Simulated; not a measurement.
**Sc(0001) / 4.5 Å vacuum / Sc(0001): how long must the leads be?**

A convergence test of lead length for Sc(0001) / 4.5 Å vacuum / Sc(0001).

Calculated with an electronic-structure code; plane-wave DFT, PBE, PAW files; density and current solved under bias between two reservoirs (Landauer), atoms on ideal sites.

### 1. Set-up

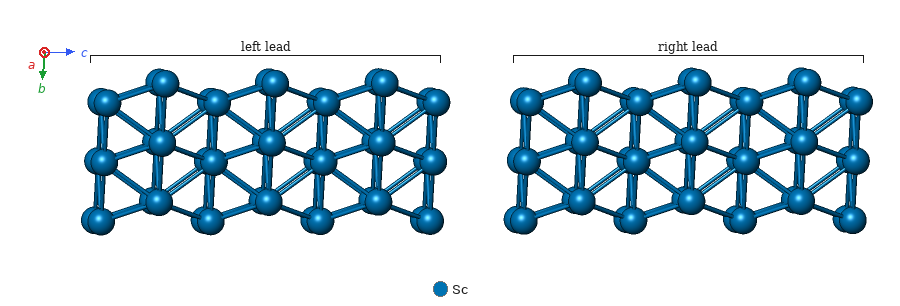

Start, viewed from the side, with the c axis across the page; scandium blue. 2×3×1 cells are drawn.

The cell holds 14 atoms: 14 Sc. Cell: a = 3.309 Å, b = 3.309 Å, c = 50.108 Å, α = 90.0°, β = 90.0°, γ = 120.0°. It derives from Sc. Regions: left lead, 7 atoms (7 Sc); right lead, 7 atoms (7 Sc). Vacuum lies along c.

### 2. Leads of 15.8 Å

The density is solved on a 7×7 mesh with one point along the slab's normal, since vacuum closes the cell; the transmission takes a finer 14×14 mesh, because tunnelling weighs small parts of the zone. The current is taken at 300 K, and the energy step of 0.036 eV resolves that Fermi function; the density is filled with the wider smearing of 0.1 eV, which the coarser mesh needs. The outer part of each lead acts as a reservoir. Here each lead spans 15.8 Å between its outer planes; longer leads screen the junction better and cost more bands and plane waves.

Input file input.yaml:

```yaml
crystal:
  lattice:
    - [3.3088, 0.0, 0.0]
    - [-1.6544, 2.865504856, 0.0]
    - [0.0, 0.0, 50.108]
  atoms:
    - { symbol: Sc, position: [0.3333333333, 0.6666666667, 0.1396982518] }
    - { symbol: Sc, position: [0.6666666667, 0.3333333333, 0.1922647082] }
    - { symbol: Sc, position: [0.3333333333, 0.6666666667, 0.2448311647] }
    - { symbol: Sc, position: [0.6666666667, 0.3333333333, 0.2973976211] }
    - { symbol: Sc, position: [0.3333333333, 0.6666666667, 0.3499640776] }
    - { symbol: Sc, position: [0.6666666667, 0.3333333333, 0.402530534] }
    - { symbol: Sc, position: [0.3333333333, 0.6666666667, 0.4550969905] }
    - { symbol: Sc, position: [0.3333333333, 0.6666666667, 0.5449030095] }
    - { symbol: Sc, position: [0.6666666667, 0.3333333333, 0.597469466] }
    - { symbol: Sc, position: [0.3333333333, 0.6666666667, 0.6500359224] }
    - { symbol: Sc, position: [0.6666666667, 0.3333333333, 0.7026023789] }
    - { symbol: Sc, position: [0.3333333333, 0.6666666667, 0.7551688353] }
    - { symbol: Sc, position: [0.6666666667, 0.3333333333, 0.8077352918] }
    - { symbol: Sc, position: [0.3333333333, 0.6666666667, 0.8603017482] }
kpoints:
  mp_grid: { grid: [7, 7, 1] }
hamiltonian:
  xc: pbe
scf:
  occupations: { method: fermi_dirac, width: 0.1 }
  max_iter: 80
output:
  current_voltage:
    leads: [[2, 4], [9, 11]]
    bias: [0.5]
    kmesh: [14, 14]
    de: 0.036
    electrode_ends: [6, 7]
  write_potential: true
  write_density: true
  volumetric_format: npy
```

On the command line:

```bash
> dft run input.yaml --threads 4 --pin off --max-ram 15360MiB --backend cpu --events-out ev --progress --plain --runs-dir out
```

Numbers of over 12 decimals in the logs are rounded to 6 here.

The program printed:

```text
Engine: dft, aarch64-unknown-linux-gnu
Pseudopotentials: kind: paw
Pseudopotential: Sc, paw, valence charge 11, recommended cutoff 420 eV (normal), Sc.paw
Functional definition: PBE
  parameter kappa = 0.804
  parameter beta = 0.066725
  exchange = pbe_x(kappa = kappa, mu = beta*pi^2/3)
  correlation = pbe_c(beta = beta)
Crystal: 14 atoms, lattice volume = 475.093 Å³
Basis set: ecut = 420 eV, 9455 PW (Γ)
Bands: 93, of which v1, the nominal top of the filled ones, is band 77 counted from 1 (76 counted from 0)
Symmetry: 12 space group operations
Space group: P-6m2 (ITA 187), of the structure as read, at distance tolerance 7.8e-5 Å
k-points: 8 of 49 (time reversal used)
Non-local potential: Sc, projectors of the file, l = 0: 3, l = 1: 2, l = 2: 3, l = 3: 1
PAW form: soft (Blöchl's): semilocal exchange-correlation on the pseudo side does not see the compensation charge
PAW one-centre angular grid: Sc, 590 points (default); XC on 64 Gauss nodes
Initial density: superposition of atomic densities (neutral atoms: chi_scale 0, normalization atom), corrected by the library's trained network
Initial wavefunctions: pseudopotential atomic-orbital guess
Functional: x = pbe(κ = 0.804, μ = 0.219515), c = pbe(β = 0.066725)
SCF iter   1: F=—  HF=-29899.294661 eV  |F-HF|=—  |Δ(HF+E_count)|=         —  Δρ=3.09e-3  dr2=2.55e0  ethr=1.77e-3  ⟨swp⟩=9.4  Hψ=3793  notcnv=0
preconditioner: auto → LDOS  [metal: Δε(μ)=0.009 eV  Ē_g=1.952 eV  σ=0.100 eV  W_gap=0.02  n_scr=90 (ndim 8)  ℏωp=11.0 eV  f_vac=0.201  D(μ)=30.03/eV (n_scr^D=298)  β→1.0]
SCF iter   2: F=—  HF=-29899.287789 eV  |F-HF|=—  |Δ(HF+E_count)|=   6.87e-3  Δρ=1.17e-3  dr2=5.39e-2  ethr=1.65e-3  ⟨swp⟩=1.0  Hψ=856  notcnv=0
SCF iter   3: F=—  HF=-29899.288474 eV  |F-HF|=—  |Δ(HF+E_count)|=   6.85e-4  Δρ=3.75e-4  dr2=1.48e-3  ethr=3.50e-5  ⟨swp⟩=2.0  Hψ=810  notcnv=0
SCF iter   4: F=—  HF=-29899.288600 eV  |F-HF|=—  |Δ(HF+E_count)|=   1.26e-4  Δρ=2.34e-4  dr2=5.73e-4  ethr=9.60e-7  ⟨swp⟩=3.0  Hψ=1408  notcnv=0
SCF iter   5: F=—  HF=-29899.288564 eV  |F-HF|=—  |Δ(HF+E_count)|=   3.62e-5  Δρ=6.97e-5  dr2=7.28e-5  ethr=3.72e-7  ⟨swp⟩=2.0  Hψ=1249  notcnv=0
SCF iter   6: F=—  HF=-29899.288296 eV  |F-HF|=—  |Δ(HF+E_count)|=   2.68e-4  Δρ=1.86e-5  dr2=1.29e-5  ethr=4.73e-8  ⟨swp⟩=2.4  Hψ=1298  notcnv=0
SCF iter   7: F=—  HF=-29899.288297 eV  |F-HF|=—  |Δ(HF+E_count)|=   6.85e-7  Δρ=8.48e-6  dr2=4.19e-6  ethr=8.41e-9  ⟨swp⟩=1.8  Hψ=755  notcnv=0
SCF iter   8: F=—  HF=-29899.288297 eV  |F-HF|=—  |Δ(HF+E_count)|=   2.80e-8  Δρ=3.00e-6  dr2=3.22e-7  ethr=2.72e-9  ⟨swp⟩=2.2  Hψ=790  notcnv=0
SCF iter   9: F=-29899.288297 eV  HF=-29899.288297 eV  |F-HF|=7.23e-9  |Δ(HF+E_count)|=   2.21e-7  Δρ=1.12e-6  dr2=1.36e-8  ethr=6.49e-11  ⟨swp⟩=25.0  Hψ=2428  notcnv=0
SCF 1 converged in 9 iterations: F = -29899.288297 eV  dr2 = 1.36e-8
  greatest PAW one-centre occupation: 0.998 electrons in one spin orbital (limit 2), on the Sc atom at site 3 (counted from 0), in its partial waves of l = 0
bias +0 V, iteration  1: dr2 6.63e-3 eV, mean Fermi level 5.8653 eV
bias +0 V, iteration  2: dr2 1.16e-3 eV, mean Fermi level 5.8683 eV
bias +0 V, iteration  3: dr2 2.30e-4 eV, mean Fermi level 5.8683 eV
bias +0 V, iteration  4: dr2 8.55e-6 eV, mean Fermi level 5.8689 eV
bias +0 V, iteration  5: dr2 1.55e-6 eV, mean Fermi level 5.8689 eV
bias +0 V, iteration  6: dr2 1.71e-7 eV, mean Fermi level 5.8690 eV
bias +0 V, iteration  7: dr2 5.08e-8 eV, mean Fermi level 5.8691 eV
bias +0.5 V, iteration  1: dr2 5.09e2 eV, mean Fermi level 5.8781 eV
bias +0.5 V, iteration  2: dr2 2.36e1 eV, mean Fermi level 5.8547 eV
bias +0.5 V, iteration  3: dr2 2.99e0 eV, mean Fermi level 5.8692 eV
bias +0.5 V, iteration  4: dr2 3.23e-2 eV, mean Fermi level 5.8648 eV
bias +0.5 V, iteration  5: dr2 2.59e-3 eV, mean Fermi level 5.8660 eV
bias +0.5 V, iteration  6: dr2 8.39e-4 eV, mean Fermi level 5.8656 eV
bias +0.5 V, iteration  7: dr2 7.64e-6 eV, mean Fermi level 5.8656 eV
bias +0.5 V, iteration  8: dr2 1.53e-6 eV, mean Fermi level 5.8657 eV
bias +0.5 V, iteration  9: dr2 1.92e-6 eV, mean Fermi level 5.8656 eV
bias +0.5 V, iteration 10: dr2 8.59e-8 eV, mean Fermi level 5.8656 eV
transmission: 70 of 672 steps passed
transmission: 135 of 672 steps passed
[...]
transmission: 696 of 696 steps passed
WARN: The output density's exchange-correlation potential varies sharply where the density is thin. Do not read a vacuum level from v_tot or v_xc, or from such a field of the output density. On a cell that repeats whose density bears no net charge and no dipole along the vacuum's axis use v_es (v_loc + v_h of the components); under efield.dipole_correction with no amplitude use v_es + v_field, which holds any externa [...]
SCF converged after 9 iterations
Free energy (F): -29899.288297 eV
Harris-Foulkes:  -29899.288297 eV  (|F-HF|=7.23e-9)
Internal energy: -29898.314676 eV  (E = F + TS)
E sigma→0 (E₀):  -29898.801486 eV
Entropy (-TS):   -0.973622 eV (-69.544 meV/atom)
Fermi energy:    5.867007 eV
--- Per-component energies (eV) ---
  E_band       = -2899.417060
  E_kinetic    = 3635.104946
  E_local      = -97155.564108  (includes V_loc(G=0)·N_el)
  E_nonlocal   = 1166.358556
  E_hartree    = 46437.198492
  E_xc         = -1451.287799
  E_vxc        = -1795.489827  (∫ρ·V_xc dr)
  E_paw        = -13376.461369  (= ΣΔE_a)
  E_vpaw       = -1624.216783  (= ΣTr[D̂ρ^β])
  E_aug_tail   = 0.000151  (compensation charges beyond the density's cutoff)
  E_ewald      = 30846.336455
  E_smearing   = -0.973622  (= −TS)
  E_closure    = 0.000000  (closes the sum)
  Σ components = -29899.288297   (vs F -29899.288297, Δ=0.00e0)
--- Band table (eV; the first three rows and the last of 8) ---
  k-point 0: bands = [... 73 lower, 6.2835, 6.2846, 6.3747, 6.3779, 6.6157, 6.6168, 6.9464, 6.9480, ... 12 higher]
  k-point 1: bands = [... 73 lower, 6.0201, 6.0205, 6.1863, 6.1939, 6.4735, 6.4955, 6.8123, 6.8383, ... 12 higher]
  k-point 2: bands = [... 73 lower, 5.7207, 5.7608, 5.9097, 5.9644, 6.1099, 6.1871, 6.2010, 6.2042, ... 12 higher]
  k-point 7: bands = [... 73 lower, 5.5095, 5.6462, 5.6719, 5.6831, 5.6946, 5.8755, 5.9152, 5.9278, ... 12 higher]
--- Current–voltage curve ---
  leads      : [2, 4] from 7.00 to 22.80 and [9, 11] from 27.30 to 43.11 Å, reservoirs outside 16.80 and 33.30
  electrodes : end at 22.80 and 27.30 Å
  density    : 294 bands, filled at a thermal energy of 1.000e-1 eV; current at 300 K
  bias (V)   current (A)   every other point   every other energy   edges, levels   drop (V)   electrons moved   misfit (meV)   iterations
        +0      0.0000e0            0.0000e0             0.0000e0        0.0000e0     +0.000            0.00e0          980.0   7
      +0.5     6.3205e-6           7.3710e-6            6.3291e-6       3.5956e-7     +0.413          -4.49e-3         1097.5   10
  At 0 V the conductance is 2.5723e-5 S, 2.7130e14 S/m².
```

It took 4.8 min on 4 threads of Arm Neoverse V1, shared host; peak memory 3.4 GiB.

The run finished; it serves as a test, and its numbers are not taken as the result.

### 3. Leads of 23.7 Å

System of this step: Sc(0001) / 4.5 Å vacuum / Sc(0001). The cell holds 20 atoms: 20 Sc. Its edges and angles: a = 3.309 Å, b = 3.309 Å, c = 65.912 Å, α = 90.0°, β = 90.0°, γ = 120.0°. It derives from Sc. Regions: left lead, 10 atoms (10 Sc); right lead, 10 atoms (10 Sc). Vacuum lies along c.

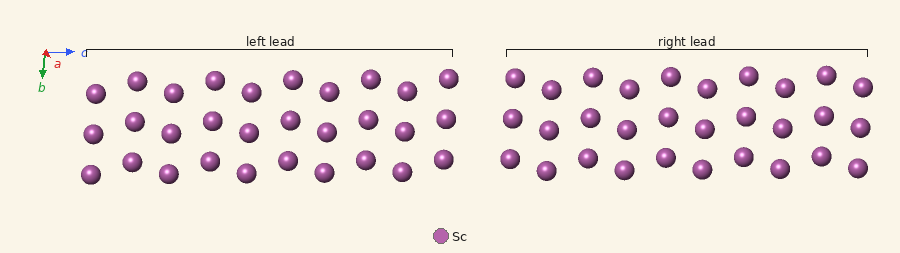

The cell of this step (scandium purple). 1×3×1 cells are drawn.

Input file input.yaml:

```yaml
crystal:
  lattice:
    - [3.3088, 0.0, 0.0]
    - [-1.6544, 2.865504856, 0.0]
    - [0.0, 0.0, 65.912]
  atoms:
    - { symbol: Sc, position: [0.3333333333, 0.6666666667, 0.106202209] }
    - { symbol: Sc, position: [0.6666666667, 0.3333333333, 0.1461645831] }
    - { symbol: Sc, position: [0.3333333333, 0.6666666667, 0.1861269572] }
    - { symbol: Sc, position: [0.6666666667, 0.3333333333, 0.2260893312] }
    - { symbol: Sc, position: [0.3333333333, 0.6666666667, 0.2660517053] }
    - { symbol: Sc, position: [0.6666666667, 0.3333333333, 0.3060140794] }
    - { symbol: Sc, position: [0.3333333333, 0.6666666667, 0.3459764535] }
    - { symbol: Sc, position: [0.6666666667, 0.3333333333, 0.3859388275] }
    - { symbol: Sc, position: [0.3333333333, 0.6666666667, 0.4259012016] }
    - { symbol: Sc, position: [0.6666666667, 0.3333333333, 0.4658635757] }
    - { symbol: Sc, position: [0.6666666667, 0.3333333333, 0.5341364243] }
    - { symbol: Sc, position: [0.3333333333, 0.6666666667, 0.5740987984] }
    - { symbol: Sc, position: [0.6666666667, 0.3333333333, 0.6140611725] }
    - { symbol: Sc, position: [0.3333333333, 0.6666666667, 0.6540235465] }
    - { symbol: Sc, position: [0.6666666667, 0.3333333333, 0.6939859206] }
    - { symbol: Sc, position: [0.3333333333, 0.6666666667, 0.7339482947] }
    - { symbol: Sc, position: [0.6666666667, 0.3333333333, 0.7739106688] }
    - { symbol: Sc, position: [0.3333333333, 0.6666666667, 0.8138730428] }
    - { symbol: Sc, position: [0.6666666667, 0.3333333333, 0.8538354169] }
    - { symbol: Sc, position: [0.3333333333, 0.6666666667, 0.893797791] }
kpoints:
  mp_grid: { grid: [7, 7, 1] }
hamiltonian:
  xc: pbe
scf:
  occupations: { method: fermi_dirac, width: 0.1 }
  max_iter: 80
output:
  current_voltage:
    leads: [[4, 6], [14, 16]]
    bias: [0.5]
    kmesh: [14, 14]
    de: 0.036
    electrode_ends: [9, 10]
  write_potential: true
  write_density: true
  volumetric_format: npy
```

The program printed:

```text
[...]
Crystal: 20 atoms, lattice volume = 624.937 Å³
Basis set: ecut = 420 eV, 12401 PW (Γ)
Bands: 132, of which v1, the nominal top of the filled ones, is band 110 counted from 1 (109 counted from 0)
Symmetry: 12 space group operations
[...]
k-points: 8 of 49 (time reversal used)
[...]
SCF iter   1: F=—  HF=-42714.339803 eV  |F-HF|=—  |Δ(HF+E_count)|=         —  Δρ=2.93e-3  dr2=4.33e0  ethr=1.77e-3  ⟨swp⟩=9.9  Hψ=5226  notcnv=0
[...]
SCF iter   9: F=-42714.332779 eV  HF=-42714.332779 eV  |F-HF|=2.63e-8  |Δ(HF+E_count)|=   2.89e-7  Δρ=1.13e-6  dr2=3.27e-8  ethr=4.55e-11  ⟨swp⟩=33.1  Hψ=3774  notcnv=0
SCF 1 converged in 9 iterations: F = -42714.332779 eV  dr2 = 3.27e-8
[...]
bias +0 V, iteration  1: dr2 2.62e-3 eV, mean Fermi level 6.6447 eV
bias +0 V, iteration  2: dr2 2.07e-4 eV, mean Fermi level 6.6463 eV
bias +0 V, iteration  3: dr2 1.29e-4 eV, mean Fermi level 6.6461 eV
bias +0 V, iteration  4: dr2 9.44e-6 eV, mean Fermi level 6.6463 eV
bias +0 V, iteration  5: dr2 6.99e-7 eV, mean Fermi level 6.6464 eV
bias +0 V, iteration  6: dr2 6.69e-8 eV, mean Fermi level 6.6464 eV
bias +0.5 V, iteration  1: dr2 1.26e3 eV, mean Fermi level 6.6560 eV
bias +0.5 V, iteration  2: dr2 1.91e2 eV, mean Fermi level 6.6414 eV
bias +0.5 V, iteration  3: dr2 4.08e0 eV, mean Fermi level 6.6468 eV
bias +0.5 V, iteration  4: dr2 1.41e-1 eV, mean Fermi level 6.6434 eV
bias +0.5 V, iteration  5: dr2 1.36e-2 eV, mean Fermi level 6.6449 eV
bias +0.5 V, iteration  6: dr2 5.16e-3 eV, mean Fermi level 6.6448 eV
bias +0.5 V, iteration  7: dr2 2.52e-4 eV, mean Fermi level 6.6450 eV
bias +0.5 V, iteration  8: dr2 1.08e-5 eV, mean Fermi level 6.6450 eV
bias +0.5 V, iteration  9: dr2 8.30e-6 eV, mean Fermi level 6.6450 eV
bias +0.5 V, iteration 10: dr2 2.93e-7 eV, mean Fermi level 6.6450 eV
bias +0.5 V, iteration 11: dr2 1.18e-7 eV, mean Fermi level 6.6450 eV
bias +0.5 V, iteration 12: dr2 1.34e-8 eV, mean Fermi level 6.6450 eV
transmission: 92 of 888 steps passed
transmission: 178 of 888 steps passed
[...]
transmission: 888 of 888 steps passed
[...]
SCF converged after 9 iterations
Free energy (F): -42714.332779 eV
[...]
Internal energy: -42712.974527 eV  (E = F + TS)
E sigma→0 (E₀):  -42713.653653 eV
Entropy (-TS):   -1.358252 eV (-67.913 meV/atom)
Fermi energy:    6.645078 eV
[...]
--- Band table (eV; the first three rows and the last of 8) ---
  k-point 0: bands = [... 106 lower, 7.0762, 7.1642, 7.1665, 7.3288, 7.3301, 7.5468, 7.5470, 7.7864, ... 18 higher]
  k-point 1: bands = [... 106 lower, 6.8308, 6.9655, 6.9710, 7.1635, 7.1760, 7.4061, 7.4279, 7.6245, ... 18 higher]
  k-point 2: bands = [... 106 lower, 6.5616, 6.6756, 6.7167, 6.8355, 6.8916, 6.9509, 6.9551, 6.9708, ... 18 higher]
  k-point 7: bands = [... 106 lower, 6.3705, 6.3800, 6.4151, 6.4282, 6.5141, 6.5295, 6.5850, 6.6085, ... 18 higher]
--- Current–voltage curve ---
[...]
electrodes : end at 30.71 and 35.21 Å
  density    : 352 bands, filled at a thermal energy of 1.000e-1 eV; current at 300 K
[...]
At 0 V the conductance is 2.5561e-5 S, 2.6959e14 S/m².
```

Wall time 6.9 min (4 threads); peak memory 4.8 GiB.

This step gave:

```
free energy                               : -42714.3328 eV
energy at zero smearing                   : -42713.6537 eV
Fermi energy                              : 6.645 eV
conductance at 0 V                        : 2.70e14 S/m²
conductance at 0 V per cell               : 0.3299 G₀
current at 0.5 V                          : 6.33e-6 A
voltage drop at 0.5 V                     : 0.4173 V
cell area                                 : 9.481 Å²
I/V at the lowest positive bias, per cell : 0.1635 G₀
```

Cell area 9.481 Å². Current through one cell, I against bias:

```
bias (V)  current through one cell, I (μA)
   0.000                                 0
   0.500                              6.33
```

Curves for up to five of the biases; the window between the two Fermi levels is ±V/2. Transmission per spin, zone mean against energy, zero at the mean Fermi level; read off at these points:

```
energy (eV)    0 V   0.5 V
     -0.540      -   0.223
     -0.468      -   0.301
     -0.360      -   0.236
     -0.288  0.356   0.152
     -0.216  0.336   0.197
     -0.108  0.336   0.260
     -0.036  0.336   0.182
      0.000  0.331   0.121
      0.036  0.324  0.0944
      0.108  0.324   0.133
      0.216  0.167  0.0682
      0.288  0.178  0.0835
      0.360      -  0.0638
      0.468      -  0.0199
      0.540      -  0.0311
```

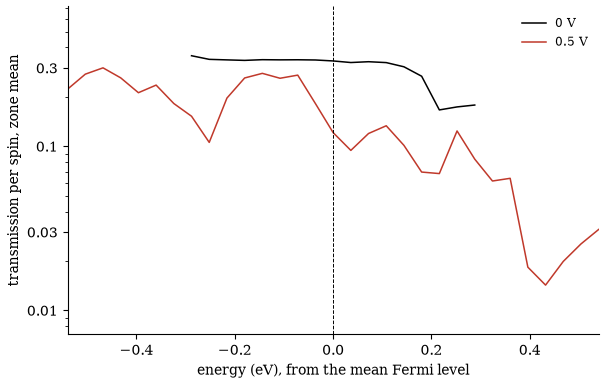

Transmission per spin, zone mean, plotted against energy.

Table of open channels of the leads at 0 V, zone mean by energy, zero at the Fermi level:

```
energy (eV)  channels left  channels right
     -0.288           1.07            1.07
     -0.252           1.13            1.13
     -0.216           1.16            1.16
     -0.180           1.19            1.19
     -0.144           1.22            1.22
     -0.108           1.38            1.38
     -0.072           1.38            1.38
     -0.036           1.44            1.44
      0.000           1.44            1.44
      0.036           1.41            1.41
      0.072           1.38            1.38
      0.108           1.26            1.26
      0.144           1.29            1.29
      0.180          0.980           0.980
      0.216          0.582           0.582
      0.252          0.582           0.582
      0.288          0.582           0.582
```

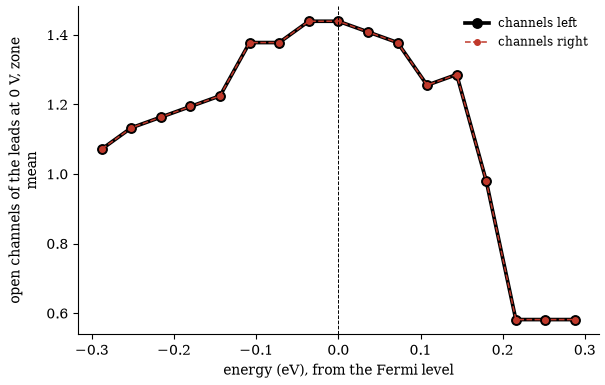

Open channels of the leads at 0 V, zone mean, plotted against energy.

The Hartree potential energy less that at 0 V, planar mean, 0.5 V oscillates, so the rows of the table below give means over windows of 5 Å about each position, cut where the curve ends. Its maxima inside the range that stand out by 2 % of the span (Å: eV): 5.6: 0.260, 28.3: 0.183, 30.7: 0.206, 34.2: 0.087, 40.7: -0.196, 43.0: -0.190. Its minima: 27.5: 0.155, 29.7: 0.121, 32.4: -0.0552, 39.5: -0.214, 41.7: -0.215, 60.5: -0.264.

The Hartree potential energy less that at 0 V, planar mean, 0.5 V by z; means over each step:

```
z (Å)  Hartree potential energy less that at 0 V, planar mean, 0.5 V (eV)
    5                                                               0.229
   10                                                               0.249
   15                                                               0.242
   20                                                               0.217
   25                                                               0.195
   30                                                               0.125
   35                                                             -0.0607
   40                                                              -0.203
   45                                                              -0.219
   50                                                              -0.243
   55                                                              -0.251
   60                                                              -0.247
   65                                                             -0.0983
```

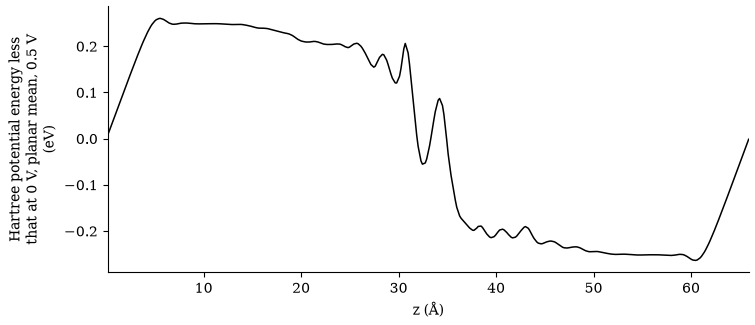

Hartree potential energy less that at 0 V, planar mean, 0.5 V against z.

The biased cycles converged, and the potential of a lead differs from one period to the next by at most 65 meV, more than the few hundredths of an eV wanted.

(Continued in part 2 of 2.)

[Logs are printed without paths, hosts, clocks, repeated set-up lines and the standing remarks that a program may print on its own settings, such as how far it seeks lower states.]

[Hosts, paths, dates, database ids (printed as entryN), source tags and the programs' standing remarks are cut or masked in the printed files.]
